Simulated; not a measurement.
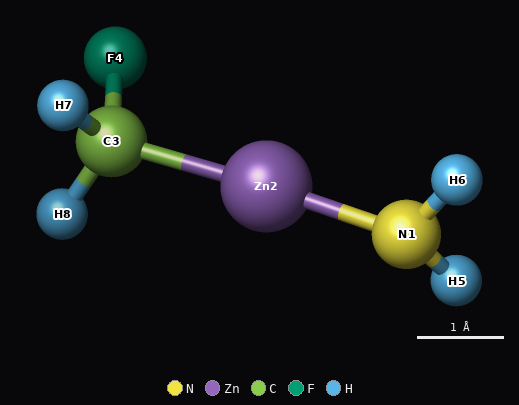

Fig. 1: The structure as given in the input (ball-and-stick view, seen at a tilt; atoms are numbered from 1 in the order of the input). Sticks mark near contacts. Bond lengths as drawn: C–F 1.40 Å, C–H 1.09 Å, C–Zn 1.95 Å, H–N 1.01 Å and N–Zn 1.82 Å.

**Single-point calculation of CH4FNZn (charge +1)**

System: CH4FNZn, charge +1, multiplicity 2.
Method: UKS SPW92/def2-mTZVP.

The geometry comes from this level: PBE0-D4/def2-TZVP.

**Input**
```yaml
crystal:
  periodic: [false, false, false]
  atoms:
    - {symbol: N, position_ang: [-0.743429, 1.970740, -0.441509]}
    - {symbol: Zn, position_ang: [-0.082027, 0.323414, -0.059250]}
    - {symbol: C, position_ang: [0.736326, -1.394233, 0.381862]}
    - {symbol: F, position_ang: [-0.175080, -2.436749, 0.181181]}
    - {symbol: H, position_ang: [-0.950158, 2.211153, -1.399851]}
    - {symbol: H, position_ang: [-1.460601, 2.365268, 0.149211]}
    - {symbol: H, position_ang: [1.060541, -1.437938, 1.426721]}
    - {symbol: H, position_ang: [1.614428, -1.601655, -0.238344]}
basis:
  gaussian: {orbitals: def2-mTZVP}
total_charge: 1
magnetization: {spin_polarized: true, initial_magnetization: 1}
hamiltonian: {xc: {name: SPW92}, pseudopotentials: {relativity: scalar}}
multiplicity: 3
output: {forces: true}
```

Run on 2 threads of Arm Neoverse V2, 23 GiB of memory available, shared host.

Run as:
```bash
dft run in.yaml --threads 2 --pin off --events-out ev --progress --plain --max-ram 4352MiB
```

**Output**
```
Error: YAML parse error: error: line 17 column 1: unknown field `multiplicity`, expected one of crystal, accuracy, basis, kpoints, hamiltonian, magnetization, projection, total_charge, correlation, batch, efield, external_charges, scf, relax, neb, saddle, md, ramp, phonons, dielectric, real_time, elastic, magnetic_configurations, gw, evaluate, workflow, output, checkpoint, execution
  --> <input>:17:1
   |
15 | magnetization: {spin_polarized: true, initial_magnetization: 1}
16 | hamiltonian: {xc: {name: SPW92}, pseudopotentials: {relativity: s…
17 | multiplicity: 3
   | ^ unknown field `multiplicity`, expected one of crystal, accuracy, basis, kpoints, hamiltonian, magnetization, projection, total_charge, correlation, batch, efield, external_charges, scf, relax, neb, saddle, md, ramp, phonons, dielectric, real_time, elastic, magnetic_configurations, gw, evaluate, workflow, output, checkpoint, execution
18 | output: {forces: true}
   |
```

**What the run reported**

| quantity | value |
| --- | --- |
| outcome | refused by the program |

This input holds a deliberate fault: key. The program refused the input: “YAML parse error: error: line 17 column 1: unknown field `multiplicity`, expected one of crystal, accuracy, basis, kpoints, hamiltonian, magnetization, projection, total_charge, correlation, batch, efield, external_charges, scf, relax, neb, saddle, md, ramp, phonons, dielectric, real_time, elastic, …”

Timing: the run behind this (8 atoms in its input) lasted 0.05 s of wall time on 2 threads of Arm Neoverse V2. The machine was shared, and the program was a development build.
